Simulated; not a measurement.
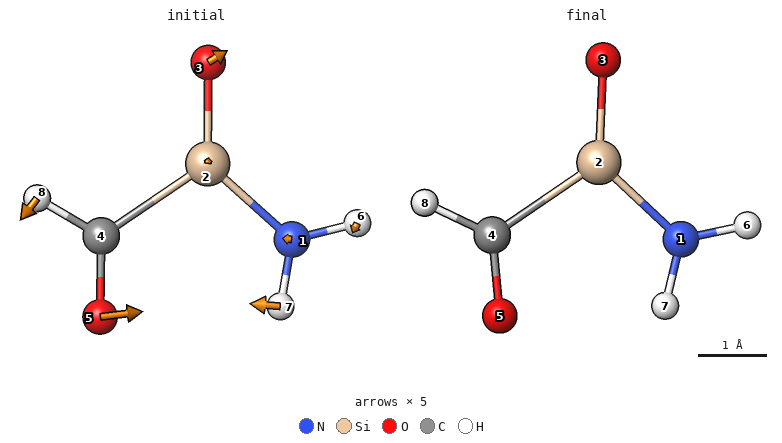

The structure of CH$_{3}$NO$_{2}$Si before (left) and after (right) a relaxation, at one scale. The orange arrows give the displacements, magnified 5 times.

A ball-and-stick model, seen face on.

The run was meant to prepare an end point of a later path (hydrogen shift) calculation, from a guessed geometry; whether the relaxed structure still is that end point isn't judged here.

Computed with an electronic-structure code, RKS CAM-B3LYP-D4/def2-SVP. Set-up: no spin polarisation; force threshold 0.02 eV/Å; at most 50 steps.

Q: Describe what moved and what it gained.

A: Over 5 accepted moves (6 points after the start) the energy falls by 1.15 kcal/mol. The largest force component goes from 1.7 to 0.012 eV/Å. The line search rejected the trial step at point 5 of the run, counted from 0. The largest move after the best rigid fit is that of O5, 0.13 Å. Largest moves by element: O 0.13 Å, H 0.09 Å, N 0.03 Å, Si 0.02 Å, C 0.01 Å. Among the contacts that change: Si2–O3 1.506 → 1.524 Å, N1–Si2 1.690 → 1.677 Å, C4–H8 1.110 → 1.119 Å, N1–H7 1.008 → 1.016 Å. Among the angles between lasting bonds that change: Si2–C4–O5 124.7° → 118.6°, Si2–C4–H8 115.7° → 120.5°, Si2–N1–H7 122.1° → 119.7°. Cost: 31 s on 2 threads of Intel(R) Xeon(R) Platinum 8488C (Sapphire Rapids), with other jobs on the host, peak memory 0.22 GiB.
